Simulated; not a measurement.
# The black phosphorene bilayer (AB) between two gates, part 2 of 4

Wanted: Fermi level and gate voltage of the black phosphorene bilayer (AB) as it is charged.

Plane-wave DFT, PBE-D3(BJ), built-in PAW.

So far. Step 2 (Relaxation): The lattice constant a goes from 4.620 to 4.320 Å.

## (3) Gated layer, added electrons 0

The slab is cut off from its images along the normal. A charged sheet stands for each gate, the layer takes the opposite charge, and a barrier ahead of the sheet keeps electrons from leaking to it. The uncharged case sets the zero; a dense mesh is needed because few carriers fill a small part of the zone.

The cell differs from the one that the last finished run ended in (c 46.380 → 44.938 Å).

input.yaml

```yaml
crystal:
  lattice:
    - [4.3201099683, 0.0, 0.0]
    - [0.0, 3.3061793979, 0.0]
    - [0.0, 0.0, 44.9381343279]
  atoms:
    - { symbol: P, position: [0.0794160331, 0.0, 0.4194655671] }
    - { symbol: P, position: [0.4226890136, 0.5, 0.4194773993] }
    - { symbol: P, position: [0.9233986247, 0.0, 0.4671880252] }
    - { symbol: P, position: [0.5786526802, 0.5, 0.4672020777] }
    - { symbol: P, position: [0.0766013753, 0.5, 0.5328119748] }
    - { symbol: P, position: [0.4213473198, 0.0, 0.5327979223] }
    - { symbol: P, position: [0.9205839669, 0.5, 0.5805344329] }
    - { symbol: P, position: [0.5773109864, 0.0, 0.5805226007] }
  periodic: [true, true, false]
  symmetry: { detect: true }
kpoints:
  mp_grid: { grid: [24, 32, 1] }
  band_path:
    path:
      - [0, 0, 0]
      - [0.5, 0, 0]
      - [0.5, 0.5, 0]
      - [0, 0, 0]
      - [0, 0.5, 0]
      - [0.5, 0.5, 0]
    npoints: 16
hamiltonian:
  xc: pbe
  dispersion: d3bj
scf:
  occupations: { method: fermi_dirac, width: 0.05 }
  convergence: { dr2_threshold: 1.0e-10 }
output:
  forces: true
  eigenvalues: true
  dos: { projected: true, e_range: [-3, 3], de: 0.01 }
  write_potential: true
  write_density: true
  volumetric_format: npy
  elf: true
external_charges:
  - { charge: 0, barrier: 10, axis: 3, height: 29.588, sigma: 0.25 }
  - { charge: 0, barrier: 10, axis: 3, height: 15.35, sigma: 0.25 }
```

The run is started by

```bash
$ dft run input.yaml --threads 4 --pin off --max-ram 6144MiB --backend cpu --events-out ev --progress --plain --runs-dir out
```

Numbers of over 12 decimals in the logs are rounded to 6 here.

Output:

```text
[...]
Crystal: 8 atoms, lattice volume = 641.854 Å³
Basis set: ecut = 420 eV, 12551 PW (Γ), exchange–correlation on 60×48×640 points (8 copies of the dense FFT grid, shifted against one another)
Bands: 28, of which v1, the nominal top of the filled ones, is band 20 counted from 1 (19 counted from 0)
Symmetry: 4 space group operations
[...]
k-points: 221 of 768
[...]
SCF iter   1: F=—  HF=-6047.748513 eV  |F-HF|=—  |Δ(HF+E_count)|=         —  Δρ=1.30e-3  dr2=7.46e-2  ethr=1.77e-3  ⟨swp⟩=14.6  Hψ=61465  notcnv=0  defer=2
[...]
SCF iter  11: F=-6047.742088 eV  HF=-6047.742088 eV  |F-HF|=4.55e-12  |Δ(HF+E_count)|=  8.83e-10  Δρ=2.53e-8  dr2=1.17e-11  ethr=1.00e-12  ⟨swp⟩=10.1  Hψ=41066  notcnv=0
SCF 1 converged in 11 iterations: F = -6047.742088 eV  dr2 = 1.17e-11
[...]
NSCF: frozen V_eff on 81 k-points
[...]
SCF converged after 11 iterations
Free energy (F): -6047.742088 eV
[...]
Internal energy: -6047.740779 eV  (E = F + TS)
E sigma→0 (E₀):  -6047.741433 eV
Entropy (-TS):   -0.001309 eV (-0.164 meV/atom)
Fermi energy:    -4.331034 eV
[...]
--- Forces (eV/Å), atoms and charges each counted from 1 ---
  atom   1  P      0.00275912     0.00000000    -0.00134893
  atom   2  P     -0.00302034     0.00000000    -0.00105084
  atom   3  P     -0.00365706     0.00000000     0.00622961
  atom   4  P      0.00319479     0.00000000     0.00640487
  atom   5  P      0.00365706     0.00000000    -0.00622961
  atom   6  P     -0.00319479     0.00000000    -0.00640487
  atom   7  P     -0.00275912     0.00000000     0.00134893
  atom   8  P      0.00302034     0.00000000     0.00105084
  external charge   1     0.00000000     0.00000000     0.01159486
  external charge   2     0.00000000     0.00000000    -0.01158902
  max |Σ_I F_I| component, the external charges' with the atoms': 5.84e-6 eV/Å
--- Band table (eV; the first three rows and the last of 221) ---
  k-point 0: bands = [... 16 lower, -6.6672, -6.6256, -5.3615, -4.3711, -4.2649, -3.5980, -3.5783, -3.2857, ... 4 higher]
  k-point 1: bands = [... 16 lower, -6.7083, -6.6596, -5.3495, -4.3781, -4.2543, -3.5690, -3.4938, -3.1877, ... 4 higher]
  k-point 2: bands = [... 16 lower, -6.9270, -6.6372, -5.3248, -4.4072, -4.2227, -3.5416, -3.1963, -2.9065, ... 4 higher]
  k-point 220: bands = [... 16 lower, -6.4349, -6.4349, -6.4269, -6.4269, -2.4495, -2.4495, -2.4401, -2.4401, ... 4 higher]
```

Run time: 3.9 min. Hardware: 4 threads of Arm Neoverse V1, shared host; peak memory 3.4 GiB.

This step gave:

* energy at zero smearing: -6047.7414 eV
* gap along the path: 0.1062 eV
* smallest direct gap along the path: 0.1062 eV
* gap, the smaller of path and mesh: 0.1062 eV
* potential beyond the upper barrier and gate, less the barrier, from the Fermi level: 4.331 eV

Running mean over a fixed 2.7 Å (it still follows the layers) of the planar mean; beyond a gate it holds the 10 eV model barrier. Table of electron's electrostatic potential energy less the Fermi level by z:

| z (Å) | electron's electrostatic potential energy less the Fermi level (eV) |
| --- | --- |
| 5.0 | 14.3 |
| 7.5 | 14.3 |
| 10.0 | 14.3 |
| 12.5 | 14.3 |
| 15.0 | 10.6 |
| 17.5 | -0.569 |
| 20.0 | -9.81 |
| 22.5 | -3.62 |
| 25.0 | -9.87 |
| 27.5 | -0.0874 |
| 30.0 | 10.9 |
| 32.5 | 14.3 |
| 35.0 | 14.3 |
| 37.5 | 14.3 |
| 40.0 | 14.3 |

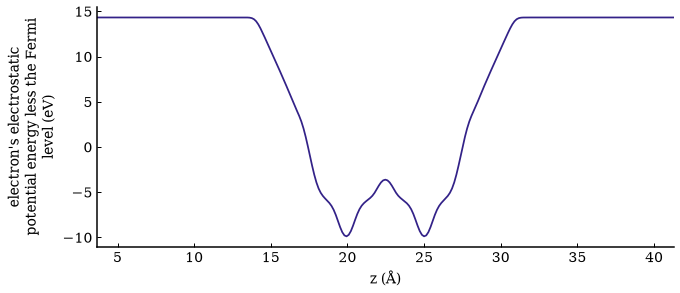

Electron's electrostatic potential energy less the Fermi level against z.

The density of states has structure finer than the step of the table below, so its rows give means over 0.25 eV, whole bins alone (the curve runs from -3 to 1.27 eV). Peaks (eV: height): -2.790: 4.67, -2.400: 5.78, -1.930: 6.90, -1.560: 5.47, -1.170: 2.72, 0.610: 4.05.

The density of states by energy, zero at the Fermi level of the run, which the smearing sets inside the gap; means over each step:

| energy (eV) | density of states (states/eV a cell) |
| --- | --- |
| -2.75 | 3.78 |
| -2.50 | 4.15 |
| -2.25 | 4.92 |
| -2.00 | 5.57 |
| -1.75 | 4.76 |
| -1.50 | 4.33 |
| -1.25 | 2.23 |
| -1.00 | 1.90 |
| -0.75 | 1.16 |
| -0.50 | 0.406 |
| -0.25 | 0.265 |
| 0.00 | 0.0724 |
| 0.25 | 0.654 |
| 0.50 | 2.14 |
| 0.75 | 3.39 |
| 1.00 | 3.53 |

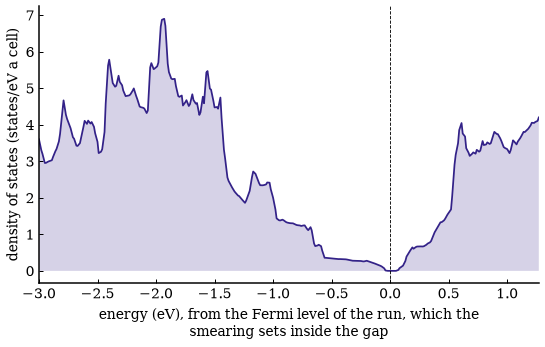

Density of states, plotted against energy.

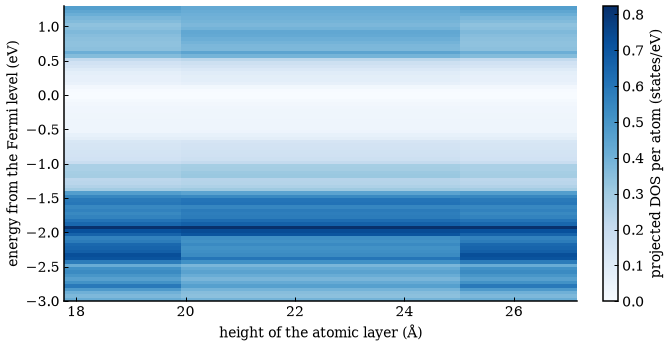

Projected DOS per atom over height of the atomic layer and energy from the Fermi level. Layers: P2 P2 P2 P2 from below.

Electronic bands along the path, in eV, zero at the Fermi level of the run, which the smearing sets inside the gap:

| point | band 17 | band 18 | band 19 | band 20 | band 21 | band 22 | band 23 | band 24 |
| --- | --- | --- | --- | --- | --- | --- | --- | --- |
| Γ | -2.34 | -2.29 | -1.03 | -0.04 | 0.07 | 0.73 | 0.75 | 1.05 |
| X | -1.49 | -1.49 | -1.23 | -1.23 | 1.44 | 1.44 | 1.50 | 1.50 |
| S | -2.10 | -2.10 | -2.10 | -2.10 | 1.88 | 1.88 | 1.89 | 1.89 |
| Γ | -2.34 | -2.29 | -1.03 | -0.04 | 0.07 | 0.73 | 0.75 | 1.05 |
| Y | -2.83 | -2.83 | -2.46 | -2.46 | 0.71 | 0.71 | 0.79 | 0.79 |
| S | -2.10 | -2.10 | -2.10 | -2.10 | 1.88 | 1.88 | 1.89 | 1.89 |

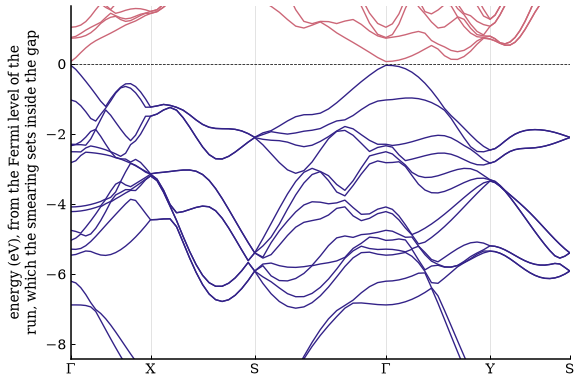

Electronic bands along the path; lines of filled and empty bands in two colours.

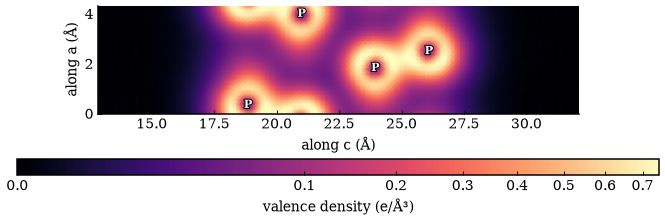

Valence density in the ca plane at fractional y = 0.000, with atoms of P within 0.2 Å of it. It is the smooth field of the valence electrons, not physical close to the nuclei. The colour scale is stretched toward low values. The far vacuum is left out of the map.

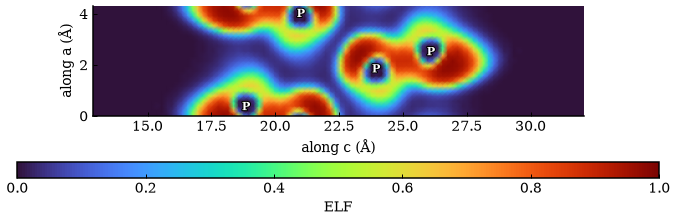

ELF in the ca plane at fractional y = 0.000, with atoms of P within 0.2 Å of it. It is the smooth field of the valence electrons, not physical close to the nuclei. The far vacuum is left out of the map.

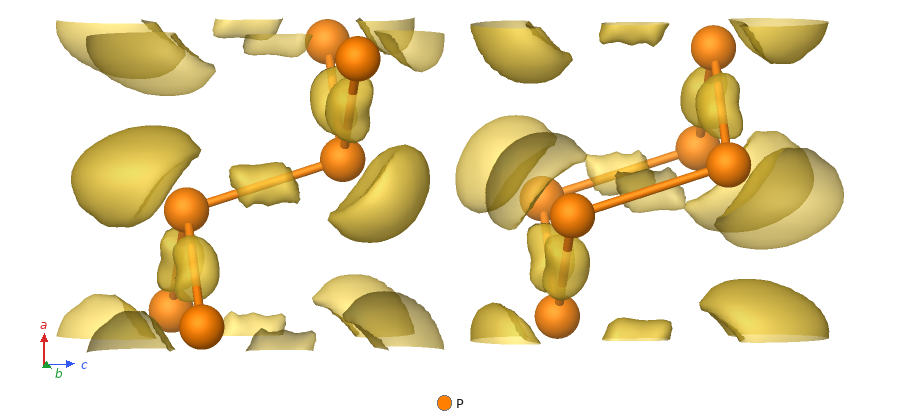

Surface of ELF = 0.85.

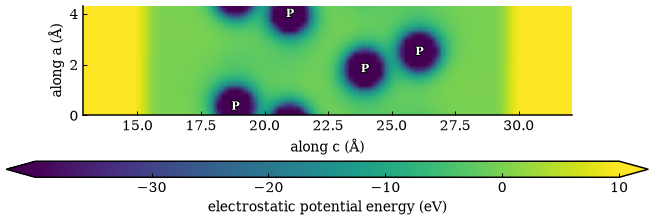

Electrostatic potential energy in the ca plane at fractional y = 0.000, with atoms of P within 0.2 Å of it. With pseudopotentials it is smooth inside the atoms' cores, unlike the true potential. The far vacuum is left out of the map.

The gap, the smaller of path and mesh, is 0.106 eV.

## (4) Gated layer, added electrons 3×10¹³ per cm²

input.yaml, the sections that differ from step 3:

```yaml
total_charge: -0.04285
kpoints:
  mp_grid: { grid: [24, 32, 1] }
output:
  forces: true
  eigenvalues: true
  write_potential: true
  write_density: true
  volumetric_format: npy
external_charges:
  - { charge: 0, barrier: 10, axis: 3, height: 29.588, sigma: 0.25 }
  - { charge: 0.021425, axis: 3, height: 31.088, sigma: 0.5 }
  - { charge: 0, barrier: 10, axis: 3, height: 15.35, sigma: 0.25 }
  - { charge: 0.021425, axis: 3, height: 13.85, sigma: 0.5 }
# crystal, hamiltonian, scf: as in step 3
```

Output:

```text
[...]
Crystal: 8 atoms, lattice volume = 641.854 Å³
Basis set: ecut = 420 eV, 12551 PW (Γ), exchange–correlation on 60×48×640 points (8 copies of the dense FFT grid, shifted against one another)
Bands: 29, of which v1, the nominal top of the filled ones, is band 20 counted from 1 (19 counted from 0)
Symmetry: 4 space group operations
[...]
k-points: 221 of 768
[...]
SCF iter   1: F=—  HF=-6048.248226 eV  |F-HF|=—  |Δ(HF+E_count)|=         —  Δρ=1.91e-2  dr2=1.63e0  ethr=3.10e-3  ⟨swp⟩=16.6  Hψ=65124  notcnv=0  defer=8
[...]
SCF iter  11: F=-6047.903811 eV  HF=-6047.903811 eV  |F-HF|=7.84e-10  |Δ(HF+E_count)|=   1.33e-9  Δρ=6.46e-8  dr2=4.24e-11  ethr=1.00e-12  ⟨swp⟩=24.1  Hψ=70046  notcnv=0
SCF 1 converged in 11 iterations: F = -6047.903811 eV  dr2 = 4.24e-11
[...]
SCF converged after 11 iterations
Free energy (F): -6047.903811 eV
[...]
Internal energy: -6047.900009 eV  (E = F + TS)
E sigma→0 (E₀):  -6047.901910 eV
Entropy (-TS):   -0.003802 eV (-0.475 meV/atom)
Fermi energy:    -3.177405 eV
[...]
--- Forces (eV/Å), atoms and charges each counted from 1 ---
  atom   1  P      0.00639682     0.00000000    -0.01736021
  atom   2  P     -0.00658528     0.00000000    -0.01683295
  atom   3  P      0.01532777     0.00000000     0.02286595
  atom   4  P     -0.01580081     0.00000000     0.02307735
  atom   5  P     -0.01532777     0.00000000    -0.02286595
  atom   6  P      0.01580081     0.00000000    -0.02307735
  atom   7  P     -0.00639682     0.00000000     0.01736021
  atom   8  P      0.00658528     0.00000000     0.01683295
  external charge   1     0.00000000     0.00000000     0.01382392
  external charge   2     0.00000000     0.00000000    -0.00290670
  external charge   3     0.00000000     0.00000000    -0.01381716
  external charge   4     0.00000000     0.00000000     0.00290670
  max |Σ_I F_I| component, the external charges' with the atoms': 6.77e-6 eV/Å
--- Band table (eV; the first three rows and the last of 221) ---
  k-point 0: bands = [... 16 lower, -5.6784, -5.6207, -4.3659, -3.3753, -3.2936, -2.5928, -2.5910, -2.2841, ... 5 higher]
  k-point 1: bands = [... 16 lower, -5.7034, -5.6708, -4.3540, -3.3824, -3.2830, -2.5826, -2.4877, -2.1859, ... 5 higher]
  k-point 2: bands = [... 16 lower, -5.9222, -5.6483, -4.3295, -3.4115, -3.2513, -2.5550, -2.1900, -1.9044, ... 5 higher]
  k-point 220: bands = [... 16 lower, -5.4411, -5.4411, -5.4331, -5.4331, -1.4614, -1.4614, -1.4521, -1.4521, ... 5 higher]
```

Wall time 3.1 min (4 threads); peak memory 3.5 GiB; 13 min of CPU time.

This step gave:

| Quantity | Value |
| --- | --- |
| energy at zero smearing | -6047.9019 eV |
| potential beyond the upper barrier and gate, less the barrier, from the Fermi level | 3.177 eV |

Against the uncharged case this takes +1.15 V.

## (5) Gated layer, added electrons -3×10¹³ per cm²

input.yaml, as its differences from that of step 4:

```diff
@@ -16,3 +16,3 @@
   symmetry: { detect: true }
-total_charge: -0.04285
+total_charge: 0.04285
 kpoints:
@@ -33,4 +33,4 @@
   - { charge: 0, barrier: 10, axis: 3, height: 29.588, sigma: 0.25 }
-  - { charge: 0.021425, axis: 3, height: 31.088, sigma: 0.5 }
+  - { charge: -0.021425, axis: 3, height: 31.088, sigma: 0.5 }
   - { charge: 0, barrier: 10, axis: 3, height: 15.35, sigma: 0.25 }
-  - { charge: 0.021425, axis: 3, height: 13.85, sigma: 0.5 }
+  - { charge: -0.021425, axis: 3, height: 13.85, sigma: 0.5 }
```

Output:

```text
[...]
Crystal: 8 atoms, lattice volume = 641.854 Å³
Basis set: ecut = 420 eV, 12551 PW (Γ), exchange–correlation on 60×48×640 points (8 copies of the dense FFT grid, shifted against one another)
Bands: 28, of which v1, the nominal top of the filled ones, is band 20 counted from 1 (19 counted from 0)
Symmetry: 4 space group operations
[...]
k-points: 221 of 768
[...]
--- Band table (eV; the first three rows and the last of 221) ---
  k-point 0: bands = [... 16 lower, -7.6700, -7.6445, -6.3727, -5.3825, -5.2517, -4.6173, -4.5805, -4.3008, ... 4 higher]
  k-point 1: bands = [... 16 lower, -7.7271, -7.6624, -6.3606, -5.3896, -5.2411, -4.5712, -4.5132, -4.2029, ... 4 higher]
  k-point 2: bands = [... 16 lower, -7.9457, -7.6401, -6.3358, -5.4187, -5.2097, -4.5440, -4.2158, -3.9221, ... 4 higher]
  k-point 220: bands = [... 16 lower, -7.4440, -7.4440, -7.4360, -7.4360, -3.4522, -3.4522, -3.4428, -3.4428, ... 4 higher]
[key lines of the parts left out:]
SCF converged after 11 iterations
Free energy (F): -6047.530770 eV
Fermi energy:    -5.574340 eV
```

Run time: 3.1 min. Hardware: 4 threads; peak memory 3.4 GiB.

Against the uncharged case this takes -1.24 V.

## (6) Gated layer, added electrons 8×10¹³ per cm²

input.yaml, as its differences from that of step 5:

```diff
@@ -16,3 +16,3 @@
   symmetry: { detect: true }
-total_charge: 0.04285
+total_charge: -0.114264
 kpoints:
@@ -33,4 +33,4 @@
   - { charge: 0, barrier: 10, axis: 3, height: 29.588, sigma: 0.25 }
-  - { charge: -0.021425, axis: 3, height: 31.088, sigma: 0.5 }
+  - { charge: 0.057132, axis: 3, height: 31.088, sigma: 0.5 }
   - { charge: 0, barrier: 10, axis: 3, height: 15.35, sigma: 0.25 }
-  - { charge: -0.021425, axis: 3, height: 13.85, sigma: 0.5 }
+  - { charge: 0.057132, axis: 3, height: 13.85, sigma: 0.5 }
```

Output:

```text
[...]
Crystal: 8 atoms, lattice volume = 641.854 Å³
Basis set: ecut = 420 eV, 12551 PW (Γ), exchange–correlation on 60×48×640 points (8 copies of the dense FFT grid, shifted against one another)
Bands: 29, of which v1, the nominal top of the filled ones, is band 20 counted from 1 (19 counted from 0)
Symmetry: 4 space group operations
[...]
k-points: 221 of 768
[...]
--- Band table (eV; the first three rows and the last of 221) ---
  k-point 0: bands = [... 16 lower, -4.0538, -3.9688, -2.7291, -1.7384, -1.7009, -0.9729, -0.9384, -0.6377, ... 5 higher]
  k-point 1: bands = [... 16 lower, -4.0515, -4.0461, -2.7173, -1.7455, -1.6902, -0.9634, -0.8341, -0.5393, ... 5 higher]
  k-point 2: bands = [... 16 lower, -4.2705, -4.0235, -2.6932, -1.7745, -1.6583, -0.9356, -0.5363, -0.2572, ... 5 higher]
  k-point 220: bands = [... 16 lower, -3.8072, -3.8072, -3.7991, -3.7991, 0.1619, 0.1619, 0.1711, 0.1711, ... 5 higher]
[key lines of the parts left out:]
SCF converged after 11 iterations
Free energy (F): -6048.078206 eV
Fermi energy:    -1.439685 eV
```

Run time: 3.1 min. Hardware: 4 threads; peak memory 3.5 GiB; 12 min of CPU time.

Against the uncharged case this takes +2.89 V.

## (7) Gated layer, added electrons -8×10¹³ per cm²

input.yaml, as its differences from that of step 6:

```diff
@@ -16,3 +16,3 @@
   symmetry: { detect: true }
-total_charge: -0.114264
+total_charge: 0.114264
 kpoints:
@@ -33,4 +33,4 @@
   - { charge: 0, barrier: 10, axis: 3, height: 29.588, sigma: 0.25 }
-  - { charge: 0.057132, axis: 3, height: 31.088, sigma: 0.5 }
+  - { charge: -0.057132, axis: 3, height: 31.088, sigma: 0.5 }
   - { charge: 0, barrier: 10, axis: 3, height: 15.35, sigma: 0.25 }
-  - { charge: 0.057132, axis: 3, height: 13.85, sigma: 0.5 }
+  - { charge: -0.057132, axis: 3, height: 13.85, sigma: 0.5 }
```

Output:

```text
[...]
Crystal: 8 atoms, lattice volume = 641.854 Å³
Basis set: ecut = 420 eV, 12551 PW (Γ), exchange–correlation on 60×48×640 points (8 copies of the dense FFT grid, shifted against one another)
Bands: 28, of which v1, the nominal top of the filled ones, is band 20 counted from 1 (19 counted from 0)
Symmetry: 4 space group operations
[...]
k-points: 221 of 768
[...]
--- Band table (eV; the first three rows and the last of 221) ---
  k-point 0: bands = [... 16 lower, -9.3589, -9.3578, -8.0741, -7.0844, -6.9152, -6.3330, -6.2688, -6.0091, ... 4 higher]
  k-point 1: bands = [... 16 lower, -9.4414, -9.3503, -8.0619, -7.0915, -6.9048, -6.2597, -6.2290, -5.9115, ... 4 higher]
  k-point 2: bands = [... 16 lower, -9.6598, -9.3281, -8.0368, -7.1208, -6.8734, -6.2328, -5.9318, -5.6312, ... 4 higher]
  k-point 220: bands = [... 16 lower, -9.1419, -9.1419, -9.1339, -9.1339, -5.1405, -5.1405, -5.1309, -5.1309, ... 4 higher]
[key lines of the parts left out:]
SCF converged after 11 iterations
Free energy (F): -6047.073165 eV
Fermi energy:    -7.505226 eV
```

The job ended after 3.1 min (4 threads; peak memory 3.4 GiB; 12 min of CPU time).

Against the uncharged case this takes -3.17 V.

[end of part 2 of 4]

[Logs are printed without paths, hosts, clocks, repeated set-up lines and the standing remarks that a program may print on its own settings, such as how far it seeks lower states.]

[Hosts, paths, dates, database ids (printed as entryN), source tags and the programs' standing remarks are cut or masked in the printed files.]

[Maps of the electrostatic potential energy from the program leave out the sawtooth potential of an applied field or a dipole correction, so their vacuum need not be flat; planar profiles and work functions include it.]
